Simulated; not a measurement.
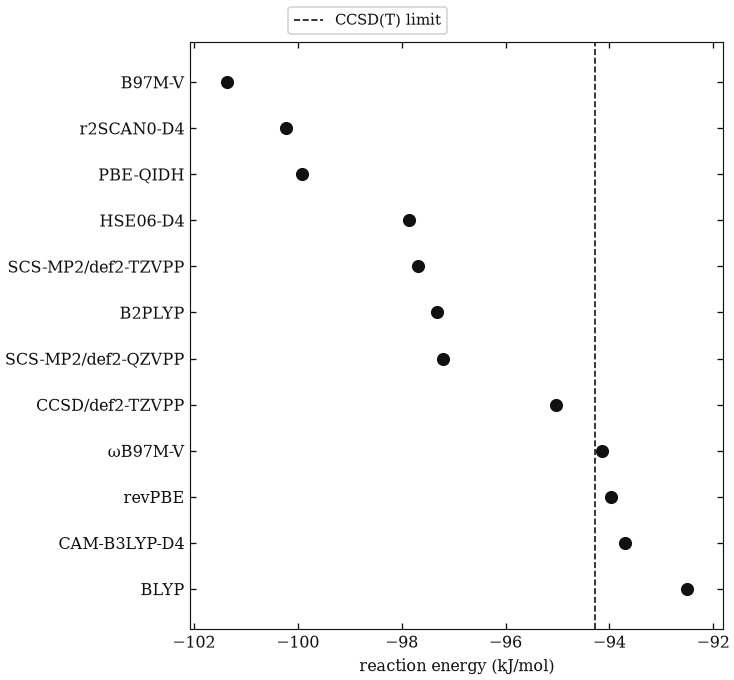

Electronic reaction energy of C₂H₆ClGa (C[CH2][GaH][Cl]) + BH₃S (BS) → GaBH₃SCl (B[S][GaH][Cl]) + C₂H₆ (CC) (SMILES in brackets) at several levels (functionals in def2-TZVPP unless a basis is named), isolated molecules at PBE0-D4 triple-zeta geometries, minima by their frequencies, no zero-point or thermal terms. The line is frozen-core CCSD(T) at the basis limit (MP2 extrapolated from triple and quadruple zeta, plus CCSD(T) less MP2 in a smaller set). PBE-QIDH and B2PLYP hold a correlation term that converges slowly with the basis, so part of the distance to the limit is basis error. No dispersion term is added to PBE-QIDH, B2PLYP, revPBE and BLYP. The distance of SCS-MP2/def2-TZVPP, SCS-MP2/def2-QZVPP and CCSD/def2-TZVPP to the limit includes basis error.

What range do the values span, the line included?

From −101.4 kJ/mol (B97M-V) to −92.5 kJ/mol (BLYP).

What do zero-point energy and temperature add?

Zero-point change 7.7 kJ/mol; at 298.15 K and 1 bar the CCSD(T) limit plus thermal terms gives an enthalpy of reaction of −86.5 and a free energy of −80.5 kJ/mol (harmonic PBE0-D4 modes, ideal gas).

Note: no scalar relativity up to krypton; outer-core shells are correlated without core-valence functions, which makes the correlated values less sure; one conformer of each flexible molecule.
